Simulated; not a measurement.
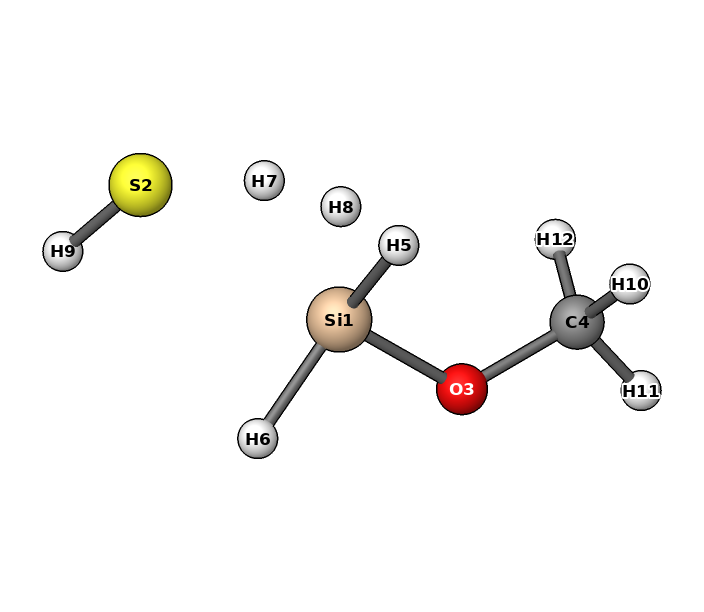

The questions are on Mulliken charges. Computed geometry: PBE0-D4/def2-TZVP saddle-point search. Method: RKS PBE0-D4/def2-TZVP.

> Which atom carries the highest charge (most positive or least negative)?

Si1 (0.25 e).

> And the lowest?

S2 (−0.42 e).

List the Mulliken charges.

```csv
atom,value (e)
Si1,0.25
S2,−0.42
O3,−0.34
C4,−0.21
H5,0.00
H6,0.01
H7,0.21
H8,−0.03
H9,0.16
H10,0.12
H11,0.14
H12,0.11
```

Mulliken values depend strongly on the basis set and can even reverse the polarity of a bond.

A run of the PBE0-D4/def2-TZVP vibrational analysis behind this (12 atoms in its input) took 2.5 min of wall time on 4 threads of Arm Neoverse V1. The host was shared with other jobs. The program was a development build.
